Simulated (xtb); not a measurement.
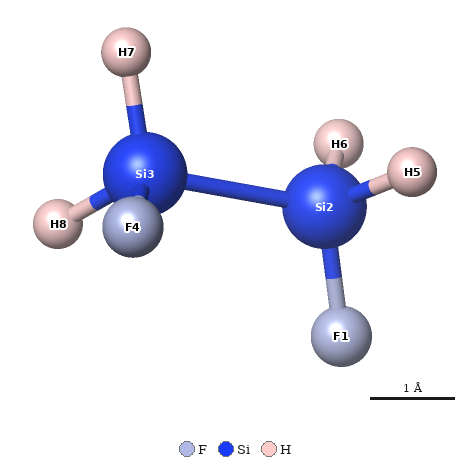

The structure as given in the input (ball-and-stick view, seen at a tilt; atoms are numbered from 1 in the order of the input). Bond lengths as drawn: F–Si 1.60 Å, H–Si 1.49 Å and Si–Si 2.35 Å.

# Run report: Si2H4F2, geometry relaxation (part 1 of 4)

Si2H4F2, SMILES F[SiH2][SiH2]F, computed with GFN2-xTB (xtb 6.7.1).

The geometry comes from this level: PBE0-D4/def2-TZVP.

The program's output
```
* xtb version 6.7.1
   ID    Z sym.   atoms
    1    9 F      1, 4
    2   14 Si     2, 3
    3    1 H      5-8

           -------------------------------------------------
          |                Calculation Setup                |
           -------------------------------------------------

          program call               : xtb geom.xyz --gfn 2 --ohess vtight
          coordinate file            : geom.xyz
          omp threads                :                     1

           -------------------------------------------------
          |                 G F N 2 - x T B                 |
           -------------------------------------------------

      * Hamiltonian:
        H0-scaling (s, p, d)           1.850000    2.230000    2.230000
        zeta-weighting                 0.500000
      * Dispersion:
        s8                             2.700000
        a1                             0.520000
        a2                             5.000000
        s9                             5.000000
      * Repulsion:
        kExp                           1.500000    1.000000
        rExp                           1.000000
      * Coulomb:
        alpha                          2.000000
        third order                    shell-resolved
        anisotropic                    true
        a3                             3.000000
        a5                             4.000000
        cn-shift                       1.200000
        cn-exp                         4.000000
        max-rad                        5.000000

          ...................................................
          :                      SETUP                      :
          :.................................................:
          :  # basis functions                  32          :
          :  # atomic orbitals                  30          :
          :  # shells                           14          :
          :  # electrons                        26          :
          :  max. iterations                   250          :
          :  Hamiltonian                  GFN2-xTB          :
          :  restarted?                      false          :
          :  GBSA solvation                  false          :
          :  PC potential                    false          :
          :  electronic temp.          300.0000000     K    :
          :  accuracy                    1.0000000          :
          :  -> integral cutoff          0.2500000E+02      :
          :  -> integral neglect         0.1000000E-07      :
          :  -> SCF convergence          0.1000000E-05 Eh   :
          :  -> wf. convergence          0.1000000E-03 e    :
          :  Broyden damping             0.4000000          :
          :  net charge                          0          :
          :  unpaired electrons                  0          :
          ...................................................

 iter      E             dE          RMSdq      gap      omega  full diag
   1    -15.0815762 -0.150816E+02  0.614E+00    4.83       0.0  T
   2    -15.1385660 -0.569899E-01  0.331E+00    4.46       1.0  T
   3    -15.1426657 -0.409969E-02  0.203E+00    4.51       1.0  T
   4    -15.1431570 -0.491250E-03  0.128E+00    4.52       1.0  T
   5    -15.1430175  0.139447E-03  0.281E-01    4.55       1.0  T
   6    -15.1432235 -0.206002E-03  0.977E-02    4.54       1.0  T
   7    -15.1432250 -0.144185E-05  0.327E-02    4.54       1.1  T
   8    -15.1432258 -0.831958E-06  0.944E-03    4.54       3.7  T
   9    -15.1432258  0.266639E-08  0.807E-03    4.54       4.4  T
  10    -15.1432259 -0.111406E-06  0.157E-03    4.54      22.6  T
  11    -15.1432259 -0.602852E-08  0.231E-04    4.54     153.3  T
  12    -15.1432259 -0.683311E-10  0.132E-04    4.54     267.7  T

   *** convergence criteria satisfied after 12 iterations ***

         #    Occupation            Energy/Eh            Energy/eV
      -------------------------------------------------------------
         1        2.0000           -0.8679250             -23.6174
       ...           ...                  ...                  ...
         7        2.0000           -0.5174106             -14.0795
         8        2.0000           -0.5173391             -14.0775
         9        2.0000           -0.5133258             -13.9683
        10        2.0000           -0.5027112             -13.6795
        11        2.0000           -0.4387815             -11.9399
        12        2.0000           -0.4367424             -11.8844
        13        2.0000           -0.3796873             -10.3318 (HOMO)
        14                         -0.2127061              -5.7880 (LUMO)
        15                         -0.2118180              -5.7639
        16                         -0.1881015              -5.1185
        17                         -0.1560722              -4.2469
        18                         -0.1546519              -4.2083
       ...                                ...                  ...
        30                          0.9135746              24.8596
      -------------------------------------------------------------
                  HL-Gap            0.1669812 Eh            4.5438 eV
             Fermi-level           -0.2961967 Eh           -8.0599 eV

 SCC (total)                   0 d,  0 h,  0 min,  0.003 sec
 SCC setup                      ...        0 min,  0.000 sec (  1.505%)
 Dispersion                     ...        0 min,  0.000 sec (  0.539%)
 classical contributions        ...        0 min,  0.000 sec (  0.241%)
 integral evaluation            ...        0 min,  0.001 sec ( 17.723%)
 iterations                     ...        0 min,  0.002 sec ( 49.706%)
 molecular gradient             ...        0 min,  0.001 sec ( 28.565%)
 printout                       ...        0 min,  0.000 sec (  1.541%)

         :::::::::::::::::::::::::::::::::::::::::::::::::::::
         ::                     SUMMARY                     ::
         :::::::::::::::::::::::::::::::::::::::::::::::::::::
         :: total energy             -15.083354448672 Eh    ::
         :: gradient norm              0.037325044636 Eh/a0 ::
         :: HOMO-LUMO gap              4.543790759663 eV    ::
         ::.................................................::
         :: SCC energy               -15.143223087175 Eh    ::
         :: -> isotropic ES            0.039874228678 Eh    ::
         :: -> anisotropic ES          0.001026215169 Eh    ::
         :: -> anisotropic XC          0.002256271748 Eh    ::
         :: -> dispersion             -0.004284494287 Eh    ::
         :: repulsion energy           0.059868638503 Eh    ::
         :: add. restraining           0.000000000000 Eh    ::
         :: total charge               0.000000000000 e     ::
         :::::::::::::::::::::::::::::::::::::::::::::::::::::

      -----------------------------------------------------------
     |                   =====================                   |
     |                        A N C O P T                        |
     |                   =====================                   |
     |               Approximate Normal Coordinate               |
     |                Rational Function Optimizer                |
      -----------------------------------------------------------
      -----------------------------------------------------------
     |                   =====================                   |
     |                        A N C O P T                        |
     |                   =====================                   |
     |               Approximate Normal Coordinate               |
     |                Rational Function Optimizer                |
      -----------------------------------------------------------

          ...................................................
          :                      SETUP                      :
          :.................................................:
          :   optimization level         verytight          :
          :   max. optcycles                   200          :
          :   ANC micro-cycles                  20          :
          :   degrees of freedom                18          :
          :.................................................:
          :   RF solver                   davidson          :
          :   write xtbopt.log                true          :
          :   linear?                        false          :
          :   energy convergence         0.1000000E-06 Eh   :
          :   grad. convergence          0.2000000E-03 Eh/α :
          :   maxmium RF displ.          1.0000000          :
          :   Hlow (freq-cutoff)         0.1000000E-01      :
          :   Hmax (freq-cutoff)         5.0000000          :
          :   S6 in model hess.         20.0000000          :
          ...................................................

generating ANC from exact Hessian ...
Using Lindh-Hessian (1995)
 Shifting diagonal of input Hessian by    1.0468882569307853E-002
 Lowest  eigenvalues of input Hessian
    0.010000    0.000000    0.000000    0.000000    0.000000    0.000000
    0.000000    0.011650    0.012031    0.014698    0.015581    0.019026
    0.031388    0.041588    0.066517    0.067292    0.068647    0.104510
 Highest eigenvalues
    0.365119    0.388305    0.555950    0.557656    1.610206    1.613082

........................................................................
.............................. CYCLE    1 ..............................
........................................................................

 iter      E             dE          RMSdq      gap      omega  full diag
   1    -15.1432259 -0.151432E+02  0.174E-05    4.54       0.0  T
   2    -15.1432259 -0.492051E-12  0.114E-05    4.54    3102.0  T
   3    -15.1432259 -0.426326E-13  0.606E-06    4.54    5834.3  T
     SCC iter.                  ...        0 min,  0.001 sec
     gradient                   ...        0 min,  0.001 sec
 * total energy  :   -15.0833544 Eh     change       -0.2948930E-10 Eh
   gradient norm :     0.0373237 Eh/α   predicted     0.0000000E+00 (-100.00%)
   displ. norm   :     0.3236567 α      lambda       -0.8500903E-02
   maximum displ.:     0.2489717 α      in ANC's #12, #4, #6, ...

........................................................................
.............................. CYCLE    2 ..............................
........................................................................

 iter      E             dE          RMSdq      gap      omega  full diag
   1    -15.1566468 -0.151566E+02  0.128E+00    4.52       0.0  T
   2    -15.1567681 -0.121302E-03  0.807E-01    4.50       1.0  T
   3    -15.1567661  0.202145E-05  0.166E-01    4.50       1.0  T
   4    -15.1567829 -0.168018E-04  0.749E-02    4.49       1.0  T
   5    -15.1567831 -0.194969E-06  0.231E-02    4.49       1.5  T
   6    -15.1567832 -0.126531E-06  0.320E-03    4.49      11.1  T
   7    -15.1567832 -0.520187E-09  0.121E-03    4.49      29.3  T
   8    -15.1567832 -0.240199E-10  0.230E-04    4.49     153.7  T
   9    -15.1567832 -0.166658E-10  0.422E-05    4.49     837.6  T
     SCC iter.                  ...        0 min,  0.001 sec
     gradient                   ...        0 min,  0.001 sec
 * total energy  :   -15.0860533 Eh     change       -0.2698872E-02 Eh
   gradient norm :     0.0334302 Eh/α   predicted    -0.4695704E-02 (  73.99%)
   displ. norm   :     0.2178362 α      lambda       -0.3979861E-02
   maximum displ.:     0.1599514 α      in ANC's #8, #6, #4, ...

........................................................................
.............................. CYCLE    3 ..............................
........................................................................

 iter      E             dE          RMSdq      gap      omega  full diag
   1    -15.1553989 -0.151554E+02  0.976E-01    4.41       0.0  T
   2    -15.1554394 -0.404917E-04  0.678E-01    4.42       1.0  T
   3    -15.1554440 -0.456001E-05  0.130E-01    4.42       1.0  T
   4    -15.1554509 -0.690752E-05  0.617E-02    4.42       1.0  T
   5    -15.1554511 -0.266338E-06  0.142E-02    4.42       2.5  T
   6    -15.1554512 -0.315523E-07  0.285E-03    4.42      12.4  T
   7    -15.1554512 -0.527002E-09  0.124E-03    4.42      28.5  T
   8    -15.1554512  0.763833E-11  0.270E-04    4.42     131.0  T
   9    -15.1554512 -0.201819E-09  0.998E-05    4.42     354.1  T
     SCC iter.                  ...        0 min,  0.001 sec
     gradient                   ...        0 min,  0.001 sec
 * total energy  :   -15.0874667 Eh     change       -0.1413372E-02 Eh
   gradient norm :     0.0104308 Eh/α   predicted    -0.2084358E-02 (  47.47%)
   displ. norm   :     0.1516889 α      lambda       -0.5061885E-03
   maximum displ.:     0.1147040 α      in ANC's #4, #3, #6, ...

........................................................................
.............................. CYCLE    4 ..............................
........................................................................

 iter      E             dE          RMSdq      gap      omega  full diag
   1    -15.1561176 -0.151561E+02  0.511E-01    4.50       0.0  T
   2    -15.1561234 -0.571824E-05  0.356E-01    4.50       1.0  T
   3    -15.1561276 -0.421577E-05  0.358E-02    4.50       1.0  T
   4    -15.1561277 -0.165726E-06  0.192E-02    4.50       1.8  T
   5    -15.1561278 -0.619760E-07  0.479E-03    4.50       7.4  T
   6    -15.1561278 -0.162285E-08  0.123E-03    4.50      28.9  T
   7    -15.1561278 -0.255527E-09  0.359E-04    4.50      98.5  T
   8    -15.1561278 -0.370619E-10  0.994E-05    4.50     355.7  T
     SCC iter.                  ...        0 min,  0.001 sec
     gradient                   ...        0 min,  0.001 sec
 * total energy  :   -15.0876958 Eh     change       -0.2290651E-03 Eh
   gradient norm :     0.0053068 Eh/α   predicted    -0.2589172E-03 (  13.03%)
   displ. norm   :     0.0398708 α      lambda       -0.7138288E-04
   maximum displ.:     0.0290621 α      in ANC's #4, #6, #8, ...

........................................................................
.............................. CYCLE    5 ..............................
........................................................................
```

The xtb run behind this (8 atoms in its input) needed 0.19 s (wall time) on one thread of Intel Xeon 6975P-C (Granite Rapids). Command: `xtb geom.xyz --gfn 2 --ohess vtight | tee xtb.out`. The host was shared with other jobs.
